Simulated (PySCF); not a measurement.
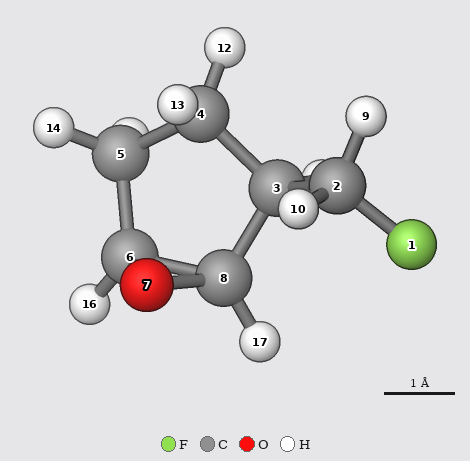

The input geometry (ball-and-stick view, seen at a tilt; atoms are numbered from 1 in the order of the input).

# NMR shielding calculation, with input and output: C6H9FO

C6H9FO, computed with GIAO BLYP/6-31++G** NMR shielding, non-relativistic, gas phase (PySCF 2.14.0).

The geometry comes from this level: GFN2-xTB. It belongs to a series of runs on one base structure; here: BLYP/6-31++G**; damp 0.3. Figures and captions count atoms from 1; the log counts them from 0 in places.

### The input
```
{"job": {"kind": "nmr", "xc": "BLYP", "basis": "6-31++G**", "pop": true, "scf": {"damp": 0.3}}, "charge": 0, "multiplicity": 1}
F     -2.946166    -0.713425     0.053490
C     -2.028026     0.280118    -0.187896
C     -0.682210    -0.083974     0.425072
C      0.326667     1.076726     0.344477
C      1.713696     0.420063     0.279496
C      1.446432    -0.899001    -0.415375
O      0.605316    -0.814909    -1.530765
C      0.020236    -1.207359    -0.320418
H     -2.432349     1.195831     0.256560
H     -1.946987     0.385760    -1.274129
H     -0.839363    -0.400399     1.461266
H      0.232612     1.760528     1.185404
H      0.148863     1.632389    -0.576758
H      2.431587     1.035088    -0.260598
H      2.103520     0.216946     1.278057
H      2.216345    -1.659355    -0.451123
H     -0.377171    -2.212998    -0.276671
```

The first line tells a small driver script what to run in PySCF; the rest is the geometry in Å.

Command:
```bash
OMP_NUM_THREADS=1 python <driver script> task.json out
```

### Log
```
damping 0.30 in the first 6 cycles
final grid: 138408 points
cycle   1  E = -408.8080258624  dE =  1.045e+00  |g| = 7.833e-01  |ddm| = 6.216e+00
cycle   2  E = -408.7933308792  dE =  1.469e-02  |g| = 8.771e-01  |ddm| = 8.878e+00
cycle   3  E = -408.7324633887  dE =  6.087e-02  |g| = 1.055e+00  |ddm| = 6.887e+00
cycle   4  E = -408.4941255786  dE =  2.383e-01  |g| = 1.504e+00  |ddm| = 9.666e+00
cycle   5  E = -408.2644737443  dE =  2.297e-01  |g| = 1.872e+00  |ddm| = 1.032e+01
cycle   6  E = -399.8714272995  dE =  8.393e+00  |g| = 4.284e+00  |ddm| = 6.320e+01
cycle   7  E = -336.2849127475  dE =  6.359e+01  |g| = 1.626e+01  |ddm| = 3.746e+02
cycle   8  E = -392.3803628769  dE = -5.610e+01  |g| = 7.507e+00  |ddm| = 2.905e+02
cycle   9  E = -405.8143668051  dE = -1.343e+01  |g| = 3.697e+00  |ddm| = 1.140e+02
cycle  10  E = -407.9956002146  dE = -2.181e+00  |g| = 1.946e+00  |ddm| = 1.147e+01
cycle  11  E = -408.4734146662  dE = -4.778e-01  |g| = 1.498e+00  |ddm| = 1.128e+01
cycle  12  E = -408.8976466763  dE = -4.242e-01  |g| = 4.711e-01  |ddm| = 4.218e+00
cycle  13  E = -408.9298777761  dE = -3.223e-02  |g| = 2.216e-01  |ddm| = 3.047e+00
cycle  14  E = -408.9409292473  dE = -1.105e-02  |g| = 7.973e-02  |ddm| = 2.360e+00
cycle  15  E = -408.9424330711  dE = -1.504e-03  |g| = 2.462e-02  |ddm| = 6.489e-01
cycle  16  E = -408.9425662762  dE = -1.332e-04  |g| = 8.822e-03  |ddm| = 1.200e-01
cycle  17  E = -408.9425840224  dE = -1.775e-05  |g| = 2.347e-03  |ddm| = 4.602e-02
cycle  18  E = -408.9425852538  dE = -1.231e-06  |g| = 3.872e-04  |ddm| = 9.888e-03
cycle  19  E = -408.9425852826  dE = -2.876e-08  |g| = 2.051e-04  |ddm| = 2.779e-03
cycle  20  E = -408.9425852894  dE = -6.860e-09  |g| = 7.341e-05  |ddm| = 7.066e-04
cycle  21  E = -408.9425852903  dE = -8.836e-10  |g| = 3.622e-05  |ddm| = 3.769e-04
cycle  22  E = -408.9425852906  dE = -2.957e-10  |g| = 6.426e-06  |ddm| = 1.479e-04
converged SCF energy = -408.9425852906

GIAO shielding tensors (ppm)
atom      isotropic    diamagn.    paramagn.     s11        s22        s33       span
  0 F      404.431     464.368     -59.937    371.302    397.938    444.053     72.752
  1 C      105.837     238.385    -132.548     63.749     88.494    165.268    101.519
  2 C      143.064     254.014    -110.951    128.478    146.708    154.005     25.527
  3 C      167.214     243.242     -76.028    142.354    174.138    185.148     42.794
  4 C      159.582     239.946     -80.363    141.263    161.910    175.573     34.310
  5 C      135.551     249.576    -114.025     92.568    129.797    184.287     91.719
  6 O      310.131     385.349     -75.218    176.990    371.683    381.719    204.729
  7 C      136.670     244.756    -108.086     91.429    134.957    183.624     92.195
  8 H       27.069      28.311      -1.242     21.812     29.605     29.791      7.979
  9 H       26.922      27.653      -0.730     22.952     28.723     29.092      6.140
 10 H       29.608      29.680      -0.072     26.400     27.672     34.753      8.354
 11 H       30.584      30.187       0.397     25.626     28.980     37.145     11.519
 12 H       30.782      28.947       1.834     26.780     29.091     36.474      9.694
 13 H       29.859      28.808       1.050     25.855     27.579     36.143     10.288
 14 H       30.363      28.383       1.980     26.047     27.959     37.083     11.035
 15 H       28.536      28.962      -0.425     22.278     26.336     36.995     14.717
 16 H       28.328      29.580      -1.252     22.318     26.404     36.263     13.945
```

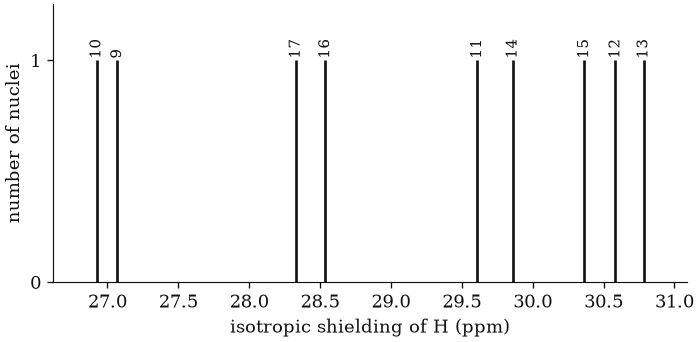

Isotropic shieldings of the hydrogen nuclei in this fixed geometry, labelled by atom number; shielding grows to the right, so chemical shift grows to the left. The least shielded is H10 (26.9 ppm), the most shielded H13 (30.8 ppm).

### Summary

```csv
quantity,value
outcome,converged
total energy,−408.942585 hartree
HOMO,−6.06 eV
LUMO,−0.57 eV
dipole moment,2.58 D
"isotropic shielding, F",404.4 ppm
"isotropic shielding, C",105.8 to 167.2 ppm
"isotropic shielding, O",310.1 ppm
"isotropic shielding, H",26.9 to 30.8 ppm
hardware,"1 CPU thread, shared host"
wall time,59 s
peak memory,0.71 GiB
```

### Remarks

Settings chosen away from the usual ones: BLYP/6-31++G**; damp 0.3.

Hardware: one thread of Arm Neoverse V2. The machine was shared with other jobs.
